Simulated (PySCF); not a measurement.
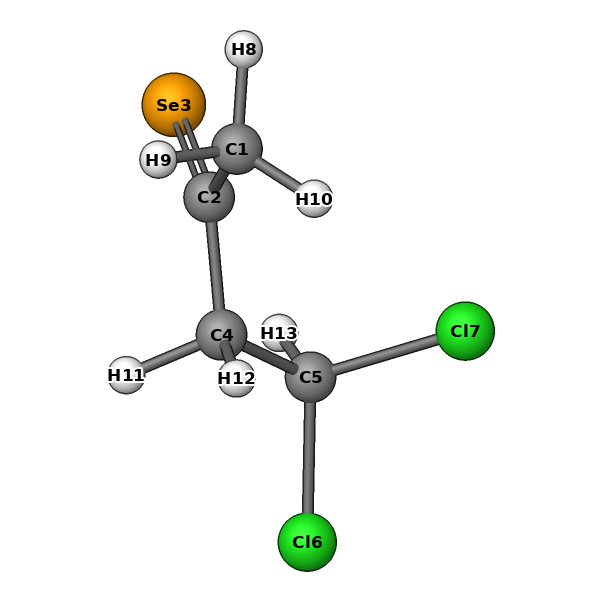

The questions are on isotropic NMR shieldings of the Cl atoms. Geometry: a frame of a GFN2-xTB molecular-dynamics simulation, not a minimum. Properties computed with GIAO PBE0/pcSseg-1 NMR shielding, non-relativistic, gas phase (PySCF 2.14.0).

List the isotropic NMR shieldings of the Cl atoms.

```tsv
atom	σ (ppm)
Cl6	644.8
Cl7	655.6
```

The PBE0/pcSseg-1 NMR shielding run behind this (13 atoms in its input) needed 71 s of wall time on one thread (processor not recorded).
